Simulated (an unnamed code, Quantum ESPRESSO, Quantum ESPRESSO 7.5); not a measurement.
## 1T-SiS2, layer by layer

Aim: screening, gap and ionisation potential of 1T-SiS2 against the number of layers.

Method: plane-wave DFT, RPBE, GBRV ultrasoft pseudopotentials made under PBE (geometry by the unnamed code with PAW datasets; geometry under PBE and PBE-D3(BJ)), in Quantum ESPRESSO 7.5.

## 1. Starting point

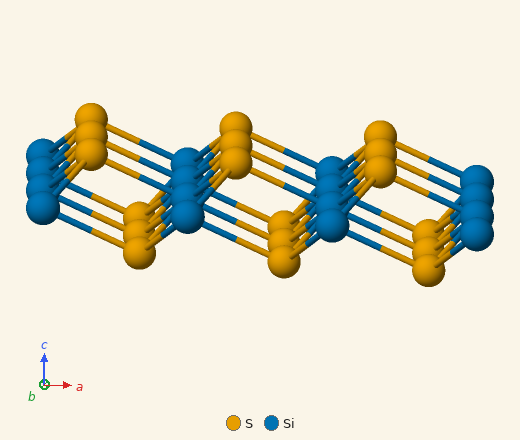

The cell as given, nearly edge on (sulfur orange, silicon blue). 3×3×1 cells are drawn. Some periodic images of atoms are drawn too.

The cell holds 3 atoms: 2 S and 1 Si. Its edges and angles: a = 3.300 Å, b = 3.300 Å, c = 18.789 Å, α = 90.0°, β = 90.0°, γ = 120.0°. It derives from SiS2. Vacuum lies along c.

This sheet is a model structure: its symmetry is held, and its stability is not tested here.

## 2. Relaxation with the unnamed code, 1 layer

A relaxation in the unnamed code fixes the structure of this slab for the runs on it.

input.yaml reads:

```yaml
crystal:
  lattice:
    - [3.3, 0.0, 0.0]
    - [-1.65, 2.8578838325, 0.0]
    - [0.0, 0.0, 18.788854382]
  atoms:
    - { symbol: S, position: [0.6666666667, 0.3333333333, 0.4523958634] }
    - { symbol: Si, position: [0.0, 0.0, 0.5] }
    - { symbol: S, position: [0.3333333333, 0.6666666667, 0.5476041366] }
kpoints:
  mp_grid: { grid: [12, 12, 1] }
hamiltonian:
  xc: pbe
scf:
  occupations: { method: fermi_dirac, width: 0.05 }
  convergence: { dr2_threshold: 1.0e-08 }
efield:
  axis: 3
  dipole_correction: true
  ramp_position: 0.97
  ramp_width: 0.04
relax:
  f_tol: 0.01
  cell: { fix: [c, alpha, beta] }
output:
  write_potential: true
  write_density: true
  volumetric_format: npy
```

Run with:

```console
dft run input.yaml --threads 4 --pin off --max-ram 8192MiB --backend cpu --events-out ev --progress --plain --runs-dir out
```

Numbers of over 12 decimals in the logs are rounded to 6 here.

What it wrote:

```text
Warning: relax.cell: scf.convergence.dr2_threshold = 1e-8 eV is looser than the 3e-10 eV advised for a relaxation that steers and ends on the stress (1e-10 eV for each atom of the cell: 3). What an SCF threshold leaves in a stress goes as its square root, and in the free energy as the threshold itself, and one threshold admits the most on a small cell: [figures from the program's tests cut] Set scf.convergence.dr2_threshold to 3e-10 eV or tighter. The threshold is an SCF's pass mark: one that does not reach it within its budget of iterations ends unconverged, or closes short of it on a stop that the run arms, and scf.convergence.dr2_threshold's page says what that costs each kind of run
Engine: dft, aarch64-unknown-linux-gnu
Pseudopotentials: kind: paw
Pseudopotential: S, paw, valence charge 6, recommended cutoff 420 eV (normal), S.paw
Pseudopotential: Si, paw, valence charge 4, recommended cutoff 420 eV (normal), Si.paw
Functional definition: PBE
  parameter kappa = 0.804
  parameter beta = 0.066725
  exchange = pbe_x(kappa = kappa, mu = beta*pi^2/3)
  correlation = pbe_c(beta = beta)
Crystal: 3 atoms, lattice volume = 177.198 Å³
Basis set: ecut = 420 eV, 3519 PW (Γ), exchange–correlation on 48×48×256 points (8 copies of the dense FFT grid, shifted against one another)
Bands: 12, of which v1, the nominal top of the filled ones, is band 8 counted from 1 (7 counted from 0)
Symmetry: 6 space group operations
k-points: 19 of 144 (time reversal used)
Non-local potential: S, projectors of the file, l = 0: 2, l = 1: 2, l = 2: 2
Non-local potential: Si, projectors of the file, l = 0: 2, l = 1: 2, l = 2: 2
PAW form: soft (Blöchl's): semilocal exchange-correlation on the pseudo side does not see the compensation charge
PAW one-centre angular grid: S, 110 points (default); XC on 64 Gauss nodes
PAW one-centre angular grid: Si, 110 points (default); XC on 64 Gauss nodes
Initial density: superposition of atomic densities (neutral atoms: chi_scale 0, normalization atom), corrected by the library's trained network
Initial wavefunctions: pseudopotential atomic-orbital guess
Functional: x = pbe(κ = 0.804, μ = 0.219515), c = pbe(β = 0.066725)
SCF iter   1: F=—  HF=-2438.689965 eV  |F-HF|=—  |Δ(HF+E_count)|=         —  Δρ=2.82e-3  dr2=8.80e-3  ethr=1.77e-3  p=0.000 e·Å  D=1.79e-4 V/Å  ΔV_dip=-0.00 eV  dr2_dipole=1.18e-7  V_vac-E_F(+/−)=4.77/4.77 eV  ⟨swp⟩=9.5  Hψ=2264  notcnv=0
efield: sawtooth ramp at fractional position 0.9700 (set: `efield.ramp_position`, or a place that a band, a saddle search or an elastic batch's reference lends), width 0.0400; the density the first Hamiltonian is built on has a dipole p = 0.000 e·Å; the dipole correction subtracts the counter field D = 1.79e-4 V/Å, which shifts the + side's vacuum level by -0.00 eV against the − side's; the planar-averaged density in the ramp window peaks in size at 2.3e-5 e/Å³
preconditioner: auto → none  [insulator: Δε(μ)=1.672 eV  Ē_g=11.965 eV  σ=0.050 eV  W_gap=1.00  n_scr=10 (ndim 8)  ℏωp=11.2 eV  f_vac=0.693  D(μ)=0.00/eV (n_scr^D=0)  ε∞_Penn≈1.9]
SCF iter   2: F=—  HF=-2438.686883 eV  |F-HF|=—  |Δ(HF+E_count)|=   3.08e-3  Δρ=1.18e-3  dr2=1.40e-3  ethr=5.50e-5  p=-0.000 e·Å  D=-6.72e-5 V/Å  ΔV_dip=0.00 eV  dr2_dipole=2.80e-7  V_vac-E_F(+/−)=4.75/4.75 eV  ⟨swp⟩=3.3  Hψ=617  notcnv=0
SCF iter   3: F=—  HF=-2438.687796 eV  |F-HF|=—  |Δ(HF+E_count)|=   9.13e-4  Δρ=4.11e-4  dr2=6.04e-4  ethr=8.76e-6  p=0.001 e·Å  D=5.51e-4 V/Å  ΔV_dip=-0.01 eV  dr2_dipole=5.60e-6  V_vac-E_F(+/−)=4.79/4.80 eV  ⟨swp⟩=2.9  Hψ=475  notcnv=0
SCF iter   4: F=—  HF=-2438.687831 eV  |F-HF|=—  |Δ(HF+E_count)|=   3.47e-5  Δρ=1.16e-4  dr2=6.53e-5  ethr=3.77e-6  p=-0.001 e·Å  D=-7.59e-4 V/Å  ΔV_dip=0.01 eV  dr2_dipole=1.16e-5  V_vac-E_F(+/−)=4.78/4.76 eV  ⟨swp⟩=2.1  Hψ=363  notcnv=0
SCF iter   5: F=—  HF=-2438.687873 eV  |F-HF|=—  |Δ(HF+E_count)|=   4.24e-5  Δρ=8.16e-5  dr2=5.96e-5  ethr=4.08e-7  p=0.001 e·Å  D=8.09e-4 V/Å  ΔV_dip=-0.02 eV  dr2_dipole=1.27e-5  V_vac-E_F(+/−)=4.76/4.78 eV  ⟨swp⟩=3.2  Hψ=436  notcnv=0
SCF iter   6: F=—  HF=-2438.687869 eV  |F-HF|=—  |Δ(HF+E_count)|=   4.00e-6  Δρ=4.04e-5  dr2=1.34e-5  ethr=3.72e-7  p=0.000 e·Å  D=3.52e-4 V/Å  ΔV_dip=-0.01 eV  dr2_dipole=2.83e-6  V_vac-E_F(+/−)=4.77/4.77 eV  ⟨swp⟩=1.5  Hψ=247  notcnv=0
SCF iter   7: F=—  HF=-2438.687875 eV  |F-HF|=—  |Δ(HF+E_count)|=   5.83e-6  Δρ=8.26e-6  dr2=2.84e-7  ethr=8.40e-8  p=0.000 e·Å  D=5.30e-5 V/Å  ΔV_dip=-0.00 eV  dr2_dipole=4.37e-8  V_vac-E_F(+/−)=4.77/4.77 eV  ⟨swp⟩=2.1  Hψ=274  notcnv=0
SCF iter   8: F=—  HF=-2438.687877 eV  |F-HF|=—  |Δ(HF+E_count)|=   2.02e-6  Δρ=2.03e-6  dr2=1.89e-8  ethr=1.78e-9  p=0.000 e·Å  D=1.68e-5 V/Å  ΔV_dip=-0.00 eV  dr2_dipole=3.33e-9  V_vac-E_F(+/−)=4.77/4.77 eV  ⟨swp⟩=2.6  Hψ=435  notcnv=0
SCF iter   9: F=-2438.687877 eV  HF=-2438.687877 eV  |F-HF|=8.05e-10  |Δ(HF+E_count)|=   4.76e-9  Δρ=6.10e-7  dr2=1.05e-9  ethr=6.25e-11  p=-0.000 e·Å  D=-5.60e-7 V/Å  ΔV_dip=0.00 eV  dr2_dipole=9.83e-12  V_vac-E_F(+/−)=4.77/4.77 eV  ⟨swp⟩=10.9  Hψ=1701  notcnv=0
SCF 1 converged in 9 iterations: F = -2438.687877 eV  dr2 = 1.05e-9
  greatest PAW one-centre occupation: 0.873 electrons in one spin orbital (limit 2), on the S atom at site 0 (counted from 0), in its partial waves of l = 0
relax step   1: F+E_penalty+E_count = -2438.68787695 eV  Δ(F+E_penalty+E_count) = +0.000e0 eV  max|allowed force component| = 6.436e0 eV/Å  Δτ_max = 0.0000 Å  P = +11.723 GPa  Ω = 177.198 Å³  fix = [c, alpha, beta]  reactions: c +10.411 GPa  (9 SCF iters, accepted)
Crystal: 3 atoms, lattice volume = 181.533 Å³
Basis set: ecut = 420 eV, 3567 PW (Γ), exchange–correlation on 48×48×256 points (8 copies of the dense FFT grid, shifted against one another)
Initial density: handed on by an earlier stage of this run
Initial wavefunctions: those handed on with the density
iter 1 solved again at ethr=2.75e-3 eV; its pass at ethr=3.10e-3 eV (dr2=4.41e-1 eV) is discarded
SCF iter   1: F=—  HF=-2440.931675 eV  |F-HF|=—  |Δ(HF+E_count)|=         —  Δρ=1.09e-2  dr2=4.21e-1  ethr=2.75e-3  p=-0.000 e·Å  D=-6.71e-7 V/Å  ΔV_dip=0.00 eV  dr2_dipole=4.86e-12  V_vac-E_F(+/−)=5.24/5.24 eV  ⟨swp⟩=1.0  Hψ=2271  notcnv=0
[...]
SCF iter   8: F=—  HF=-2441.579205 eV  |F-HF|=—  |Δ(HF+E_count)|=   5.46e-6  Δρ=5.07e-6  dr2=2.33e-8  ethr=8.78e-10  p=0.000 e·Å  D=2.92e-6 V/Å  ΔV_dip=-0.00 eV  dr2_dipole=3.29e-10  V_vac-E_F(+/−)=5.84/5.84 eV  ⟨swp⟩=2.9  Hψ=436  notcnv=0
SCF iter   9: F=-2441.579205 eV  HF=-2441.579205 eV  |F-HF|=3.24e-10  |Δ(HF+E_count)|=   8.03e-9  Δρ=5.53e-7  dr2=6.34e-10  ethr=6.25e-11  p=-0.000 e·Å  D=-1.42e-6 V/Å  ΔV_dip=0.00 eV  dr2_dipole=4.48e-11  V_vac-E_F(+/−)=5.84/5.84 eV  ⟨swp⟩=9.8  Hψ=1537  notcnv=0
SCF 3 converged in 9 iterations: F = -2441.579205 eV  dr2 = 6.34e-10
  greatest PAW one-centre occupation: 0.867 electrons in one spin orbital (limit 2), on the S atom at site 2 (counted from 0), in its partial waves of l = 0
relax step   3: F+E_penalty+E_count = -2441.57920545 eV  Δ(F+E_penalty+E_count) = -7.544e-1 eV  max|allowed force component| = 5.378e-1 eV/Å  Δτ_max = 0.1979 Å  P = +0.623 GPa  Ω = 177.696 Å³  energy of the carried Pulay correction = -1.666e-5 eV  fix = [c, alpha, beta]  reactions: c +1.251 GPa  (9 SCF iters, accepted)
[...]
relax step   4: F+E_penalty+E_count = -2441.57654028 eV  Δ(F+E_penalty+E_count) = +2.665e-3 eV  max|allowed force component| = 5.537e-1 eV/Å  Δτ_max = 0.0734 Å  P = -0.494 GPa  Ω = 175.960 Å³  energy of the carried Pulay correction = +4.164e-5 eV  fix = [c, alpha, beta]  (8 SCF iters, rejected (line search))
[...]
relax step   5: F+E_penalty+E_count = -2441.59756848 eV  Δ(F+E_penalty+E_count) = -1.836e-2 eV  max|allowed force component| = 6.205e-4 eV/Å  Δτ_max = 0.0352 Å  P = +0.011 GPa  Ω = 177.196 Å³  energy of the carried Pulay correction = +7.469e-8 eV  fix = [c, alpha, beta]  reactions: c +0.000 GPa  (8 SCF iters, accepted)
Initial wavefunctions: pseudopotential atomic-orbital guess (no wavefunctions were taken with the density)
iter 1 solved again at ethr=7.74e-7 eV; its pass at ethr=3.10e-3 eV (dr2=1.24e-4 eV) is discarded
SCF iter   1: F=—  HF=-2441.597525 eV  |F-HF|=—  |Δ(HF+E_count)|=         —  Δρ=7.38e-7  dr2=9.92e-10  ethr=7.74e-7  p=-0.000 e·Å  D=-9.96e-8 V/Å  ΔV_dip=0.00 eV  dr2_dipole=1.40e-13  V_vac-E_F(+/−)=5.76/5.76 eV  ⟨swp⟩=3.3  Hψ=2855  notcnv=0
efield: sawtooth ramp at fractional position 0.9700 (set: `efield.ramp_position`, or a place that a band, a saddle search or an elastic batch's reference lends), width 0.0400; the density the first Hamiltonian is built on has a dipole p = -0.000 e·Å; the dipole correction subtracts the counter field D = -9.96e-8 V/Å, which shifts the + side's vacuum level by +0.00 eV against the − side's; the planar-averaged density in the ramp window peaks in size at 6.0e-8 e/Å³
eigensolver tolerance schedule: the retry pair's looser diagonalisation over-reported the residual by 124775.00 of it (diagonalisation noise at an unbounded share of the residual, at the tolerance the schedule requests for it); recorded, not acted on — ethr = c·dr2/N_el stays at c = 1.0e-1
preconditioner: auto → none  [insulator: Δε(μ)=1.407 eV  Ē_g=10.808 eV  σ=0.050 eV  W_gap=1.00  n_scr=10 (ndim 8)  ℏωp=11.2 eV  f_vac=0.650  D(μ)=0.00/eV (n_scr^D=0)  ε∞_Penn≈2.1]
SCF iter   2: F=—  HF=-2441.597568 eV  |F-HF|=—  |Δ(HF+E_count)|=   4.32e-5  Δρ=6.76e-7  dr2=2.44e-9  ethr=6.20e-12  p=0.000 e·Å  D=1.67e-7 V/Å  ΔV_dip=-0.00 eV  dr2_dipole=3.53e-12  V_vac-E_F(+/−)=5.76/5.76 eV  ⟨swp⟩=16.0  Hψ=2384  notcnv=0
SCF iter   3: F=-2441.597568 eV  HF=-2441.597568 eV  |F-HF|=1.02e-10  |Δ(HF+E_count)|=  5.68e-10  Δρ=2.99e-7  dr2=1.81e-10  ethr=6.20e-12  p=-0.000 e·Å  D=-4.37e-7 V/Å  ΔV_dip=0.00 eV  dr2_dipole=2.34e-12  V_vac-E_F(+/−)=5.76/5.76 eV  ⟨swp⟩=6.8  Hψ=1436  notcnv=0
SCF 6 converged in 3 iterations: F = -2441.597568 eV  dr2 = 1.81e-10
relax step   6: F+E_penalty+E_count = -2441.59756848 eV  Δ(F+E_penalty+E_count) = -1.637e-10 eV  max|allowed force component| = 6.226e-4 eV/Å  Δτ_max = 0.0000 Å  P = +0.009 GPa  Ω = 177.196 Å³  fix = [c, alpha, beta]  reactions: c -0.001 GPa  stress off target by 1.42e-2 GPa on what of the cell is left free  SCF on the basis re-selected at this cell (its energy is not comparable with the rows above)  (3 SCF iters)
basis re-selected at this cell: Δ(F+E_penalty+E_count) = -1.637e-10 eV, ΔP = -0.002 GPa vs the last step (what re-selecting the basis moved, of the pressure what is left beyond the Pulay correction that the steps carried, after the strain that the cell walked since its last selection, with what the two solves' SCF thresholds leave and, on support functions, any second-order correction that the steps lacked; it is no  [...]
WARN: The input density's exchange-correlation potential varies sharply where the density is thin. Do not read a vacuum level from v_tot or v_xc, or from such a field of the output density. On a cell that repeats whose density bears no net charge and no dipole along the vacuum's axis use v_es (v_loc + v_h of the components); under efield.dipole_correction with no amplitude use v_es + v_field, which holds any external [...]
SCF converged after 3 iterations
Free energy (F): -2441.597568 eV
Harris-Foulkes:  -2441.597568 eV  (|F-HF|=1.02e-10)
Internal energy: -2441.597568 eV  (E = F + TS)
E sigma→0 (E₀):  -2441.597568 eV
Entropy (-TS):   -0.000000 eV (-0.000 meV/atom)
Fermi energy:    -1.890744 eV
Dipole field:    D = 0.000002 V/Å  (p = 0.000002 e·Å, saw-weighted, corrected)
Work function:   Φ+ = 5.7564 eV   Φ− = 5.7565 eV
Levels:          The Fermi level and band energies are counted from a zero that moves with the ramp; work functions are not
--- Per-component energies (eV) ---
  E_band       = -129.288042
  E_kinetic    = 258.511399
  E_local      = -4705.222673  (includes V_loc(G=0)·N_el)
  E_nonlocal   = 80.386955
  E_hartree    = 2236.467230
  E_xc         = -250.759499
  E_vxc        = -223.589409  (∫ρ·V_xc dr)
  E_paw        = -1713.177803  (= ΣΔE_a)
  E_vpaw       = -12.309141  (= ΣTr[D̂ρ^β])
  E_aug_tail   = 0.000008  (compensation charges beyond the density's cutoff)
  E_efield     = 0.000000  (sawtooth field / dipole correction)
  E_vefield    = -0.000005  (∫n·V_field dr)
  E_ewald      = 1652.196814
  E_smearing   = -0.000000  (= −TS)
  E_closure    = 0.000000  (closes the sum)
  Σ components = -2441.597568   (vs F -2441.597568, Δ=0.00e0)
--- Forces (eV/Å), atoms counted from 1 ---
  atom   1  S     -0.00000000    -0.00000000     0.00061911
  atom   2  Si     0.00000000     0.00000000     0.00000296
  atom   3  S      0.00000000     0.00000000    -0.00062294
  max |Σ_I F_I| component: 8.62e-7 eV/Å
--- Stress (GPa, compression-positive) ---
        0.014180       0.000000       0.000000
        0.000000       0.014180       0.000000
        0.000000       0.000000      -0.001474
  P = ⅓ Tr σ = 0.0090 GPa (0.090 kbar)
--- Band table (eV; the first three rows and the last of 19) ---
  k-point 0: bands = [... 4 lower, -3.0452, -3.0452, -2.9861, -2.9861, 1.2281, 1.9305, 2.5911, 2.5911]
  k-point 1: bands = [... 4 lower, -3.6478, -3.5820, -3.1906, -2.6680, 1.5160, 2.3003, 2.7265, 2.7932]
  k-point 2: bands = [... 4 lower, -4.2047, -4.1288, -3.5576, -2.6192, 1.0525, 2.8338, 3.3341, 3.6074]
  k-point 18: bands = [... 4 lower, -7.3888, -6.9099, -3.6336, -3.6336, 0.5502, 3.9421, 3.9421, 5.2395]
--- Relaxed structure (5 steps of the walk, 4 accepted, 1 SCFs on fresh bases) ---
  F+E_penalty+E_count = -2441.59756848 eV   max|allowed force component| = 6.226e-4 eV/Å   (the final SCF, on the basis selected at the relaxed cell)
  cell:  # Å, volume = 177.1958 Å³
    - [3.299979, 0, 0]
    - [-1.649990, 2.857866, 0]
    - [0, 0, 18.788854382]
  atoms:
    - { symbol: S, position: [0.666667, 0.333333, 0.429541] }
    - { symbol: Si, position: [0, 0, 0.500000] }
    - { symbol: S, position: [0.333333, 0.666667, 0.570459] }
```

It took 6.9 s on 4 threads of Arm Neoverse V2, shared host; peak memory 0.39 GiB; 24 s of CPU time.

The steps of the relaxation:

```tsv
step	energy less that of the first step (eV)	largest force component (eV/Å)
1	0.0000	6.4364
2	-2.1369	3.3731
3	-2.8913	0.5378
4	-2.8887	0.5537
5	-2.9097	0.0006
6*	-2.9097	0.0006
```

Relaxation steps marked * repeat the geometry before them on a plane-wave basis chosen anew for their cell, so energy and pressure can jump there. Relaxation step 4 was tried and not accepted.

Forces are held to the 6 operations that the run works with; a distortion that breaks them can't arise in this run.

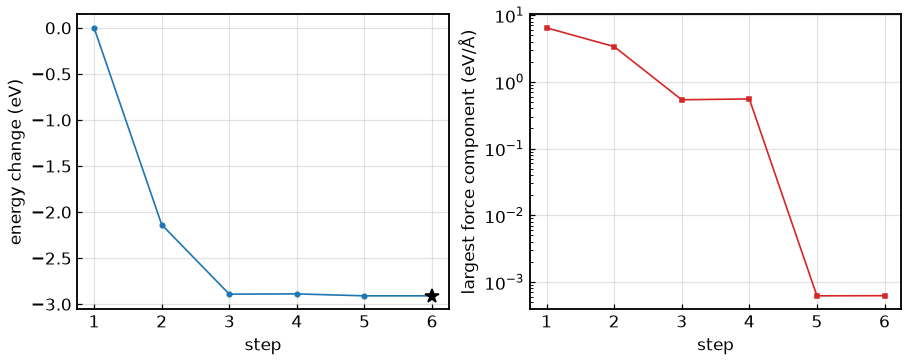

Energy and largest force along the relaxation. Stars mark steps on a basis chosen anew.

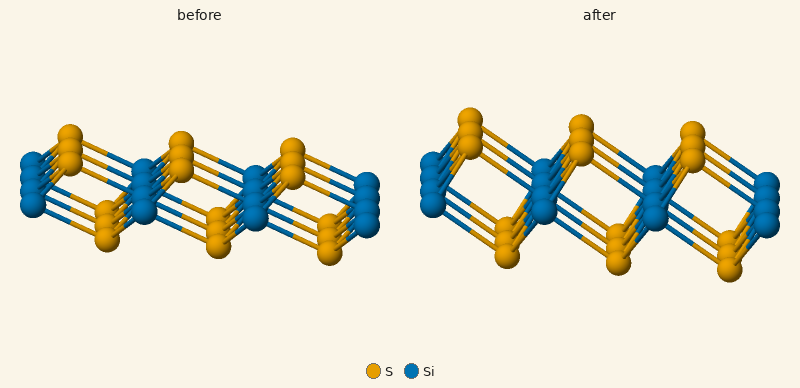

Before and after, at one scale.

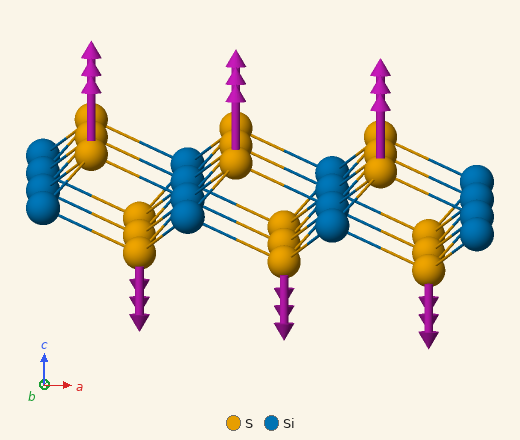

Displacements in the relaxation, exaggerated; the longest in the cell stands for 0.43 Å. 3×3×1 cells are drawn. Some periodic images of atoms are drawn too.

The atoms that moved most (Å):

```tsv
atom	dx	dy	dz	length
S3	0.000	0.000	0.429	0.429
S1	0.000	0.000	-0.429	0.429
```

Final coordinates:

```xyz
3
Lattice="3.3000 0.0000 0.0000 -1.6500 2.8579 0.0000 0.0000 0.0000 18.7889" Properties=species:S:1:pos:R:3
S     1.6500    0.9526    8.0706
Si    0.0000    0.0000    9.3944
S     0.0000    1.9052   10.7183
```

Read from the output:

- free energy: -2441.5976 eV
- Fermi energy: -1.891 eV
- gap by band count: 1.407 eV
- symmetry operations: 6
- dipole along the normal: 1.71e-6 e·Å
- vacuum level at the upper face over a Fermi level inside the gap: 5.756 eV
- vacuum level at the lower face over a Fermi level inside the gap: 5.756 eV

(Part 1 of 7 ends here.)

[Logs are printed without paths, hosts, clocks, repeated set-up lines and the standing remarks that a program may print on its own settings, such as how far it seeks lower states.]

[Hosts, paths, dates, database ids (printed as entryN), source tags and the programs' standing remarks are cut or masked in the printed files.]

[Maps of the electrostatic potential energy from the unnamed code leave out the sawtooth potential of an applied field or a dipole correction, so their vacuum need not be flat; planar profiles and work functions include it.]
